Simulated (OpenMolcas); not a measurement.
# UB3LYP/6-31G(d) (spherical functions) run of doublet CH2BCl2F+

Aim: a single-point energy of doublet CH2BCl2F+. 

The results are computed with OpenMolcas 26.06.

## (1) The system as given

CH2BCl2F+: 7 atoms, total charge +1, spin state doublet. SMILES of the parent species: `FB(Cl)CCl`. The shape is that of a PBE0-D4/def2-TZVP optimisation. This is one conformer, not always the lowest. That shape belongs to the parent species and isn't relaxed for this state.

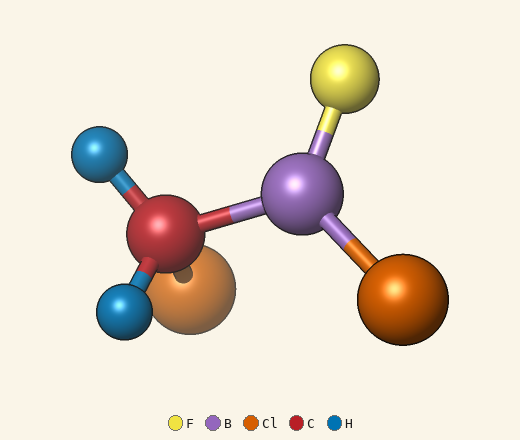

The structure, seen from a chosen angle (fluorine yellow, boron purple, chlorine orange, carbon red, hydrogen blue).

## (2) The energy at UB3LYP/6-31G(d) (spherical functions)

The input, geom.xyz:

```xyz
7

F      1.449400    -0.768200     1.018700
B      0.354900    -0.746900     0.290100
Cl    -0.248500    -2.263700    -0.333500
C     -0.356700     0.616100    -0.021200
Cl     0.484700     1.203800    -1.493400
H     -0.209600     1.364300     0.756900
H     -1.413000     0.526600    -0.263300
```

The input, calc.inp:

```
* CH2BCl2F Kohn-Sham DFT
&gateway
baslib=$CurrDir
coord=geom.xyz
basis=6-31Gs
group=NoSym
&seward
gridinput
Grid=UltraFine
End of Grid
&scf
uhf
charge=1
spin=2
ksdft=B3LYP
thresholds=1e-10 1e-07 1e-07 1e-05
prorbitals=1 1
```

The basis set 6-31G* is read from a file made from the Basis Set Exchange's data (not shown).

The run is started by

```sh
$ export MOLCAS_MEM=1860
$ pymolcas calc.inp > calc.log
```

What it wrote:

```text
--- Start Module: gateway ---
[...]
--- Stop Module: gateway /rc=_RC_ALL_IS_WELL_ ---
--- Start Module: seward ---
[...]
      Basis functions           82
--- Stop Module: seward /rc=_RC_ALL_IS_WELL_ ---
[...]
--- Start Module: scf ---
[...]
       Convergence after  29 Iterations
[...]
::    Total KS-DFT energy                           -1084.0939012532
[...]
      Total spin, S                                     0.5016384353
[...]
      Total electronic charge=   55.000000
      Total            charge=    1.000000
[...]
      Dipole Moment (debye):
      Origin of the operator (angstrom)=    0.2965   -0.4439   -0.3606
                   X= -2.0445E+00               Y=  2.5636E+00               Z= -1.1927E-01           Total=  3.2812E+00
      Center of Charge (angstrom)
[...]
--- Stop Module: scf /rc=_RC_ALL_IS_WELL_ ---
[...]
```

Wall time 69 s (1 thread of Intel Xeon Platinum 8259CL at 2.50GHz (Skylake/Cascade Lake), shared host); peak memory 0.46 GiB.

## (3) Results

Level: UB3LYP/6-31G* (spherical functions).

| quantity | value |
| --- | --- |
| total energy | -1084.09390 Eh |
| HOMO energy (highest over α and β) | -14.82 eV |
| LUMO energy (lowest over α and β) | -13.31 eV |
| ⟨S²⟩ | 0.753 |
